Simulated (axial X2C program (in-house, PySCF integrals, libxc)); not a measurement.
Relativistic diatomic calculation for PtB⁺

PtB⁺. The reference is closed-shell PtB⁺; the roots are vertical excitation energies. The distance is the PBE0 minimum at charge 1. Computed at this level: EOM-EE-CCSD, two-component X2C with atomic mean-field Coulomb and Gaunt terms, Pt dyall-acv3z, B dyall-av3z (cores contracted) (axial X2C program (in-house, PySCF integrals, libxc)).

## Key numbers

- outcome: converged
- HF energy of the reference PtB⁺: −18436.18695 hartree
- MP2 energy of the reference PtB⁺: −18436.64084 hartree
- CCSD energy of the reference PtB⁺ (with the MP2 share of the virtual spinors left out of the coupled-cluster step): −18436.61745 hartree
- CCSD(T) energy of the reference PtB⁺: −18436.63942 hartree
- T1 diagnostic (spinor form; for a closed shell √2 times the usual value): 0.049
- hardware: 1 thread of AMD EPYC (Zen 5), 128 GiB of memory available, shared host
- wall time: 39 s
- peak memory: 0.82 GiB

## The input
```
{"zs": [78, 5], "q": 1, "bas": ["dyall-acv3z", "dyall-av3z"], "r0": 2.08, "eom": "ee", "thr": -2.0, "nmax": 88}
```

The line is the task of a batch: nuclear charges, charge, bases, a first guess of the distance and further settings. This report covers the levels named above. The log is that of the reference distance 1.733 Å.

The run was one of a batch that the task file lists, launched with:
```bash
python <driver script> task.json out
```

## Log
```
two-component X2C + atomic mean field  HF
basis functions 245  fitting functions 1228  grid points 5074
iter        total energy     max residual
   1     -18436.142336391     1.09e+00
   2     -18436.181895088     1.88e-02
   3     -18436.182324377     2.13e-01
   4     -18436.186727113     2.03e-02
   5     -18436.186871202     1.50e-03
   6     -18436.186927587     5.14e-03
   7     -18436.186939020     1.94e-03
   8     -18436.186944595     2.23e-04
   9     -18436.186945821     3.61e-04
  10     -18436.186945912     9.67e-05
  11     -18436.186945954     5.46e-05
  12     -18436.186945971     6.00e-05
  13     -18436.186945975     2.09e-05
  14     -18436.186945975     2.15e-06
  15     -18436.186945975     3.06e-06
  16     -18436.186945975     9.29e-07
converged
one-electron -25483.15184168  Coulomb 7304.20858591  exact exchange -359.43978350  xc functional 0.00000000  nuclear repulsion 119.08777395  atomic mean-field constant -16.89168065
correlated 12  virtual 320  natural virtual 88  E(MP2) -0.453891364  MP2 remainder -0.074917632
iter   CCSD correlation   residual
   1     -0.329852405   2.50e-01
   2     -0.349280461   1.42e-01
   3     -0.354088549   4.42e-02
   4     -0.354940147   2.24e-02
   5     -0.355458357   1.05e-02
   6     -0.355571544   3.65e-03
   7     -0.355562430   1.54e-03
   8     -0.355587370   6.72e-04
   9     -0.355581245   3.52e-04
  10     -0.355586876   1.57e-04
  11     -0.355584823   5.85e-05
  12     -0.355584598   2.50e-05
  13     -0.355584863   1.40e-05
  14     -0.355584861   7.72e-06
(T) -0.021976339689502408  T1 0.0491  D1 0.0910  max T2 0.129
EOM-EE-CCSD roots
2*Omega      energy/Eh   energy/eV  one-particle weight
    0       0.06183433      1.6826      0.955
    0       0.12237907      3.3301      0.922
    0       0.13948074      3.7955      0.926
    0       0.14932930      4.0635      0.936
    0       0.14958433      4.0704      0.913
    2       0.06212789      1.6906      0.955
    2       0.08204284      2.2325      0.920
    2       0.13380100      3.6409      0.919
    2       0.14730658      4.0084      0.914
    4       0.05739959      1.5619      0.911
    4       0.09052125      2.4632      0.897
    4       0.13157782      3.5804      0.917
    6       0.05033266      1.3696      0.920
```

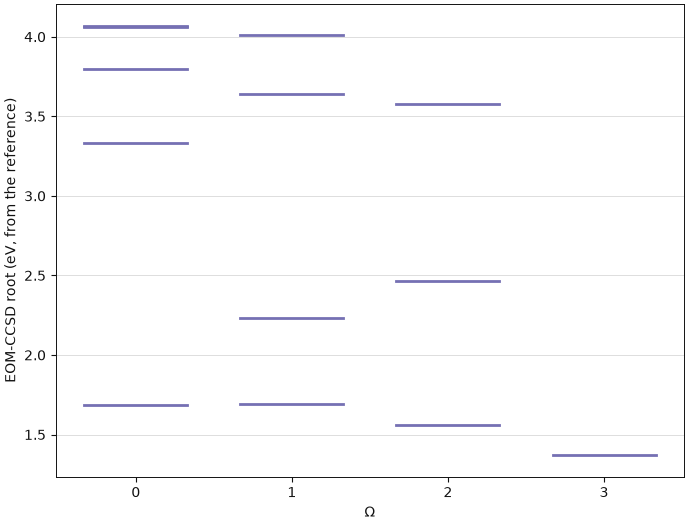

**Figure 1.** EOM-CCSD roots by Ω at 1.73 Å. The lowest has Ω = 3 and lies at 1.370 eV, with one-particle weight 0.92.
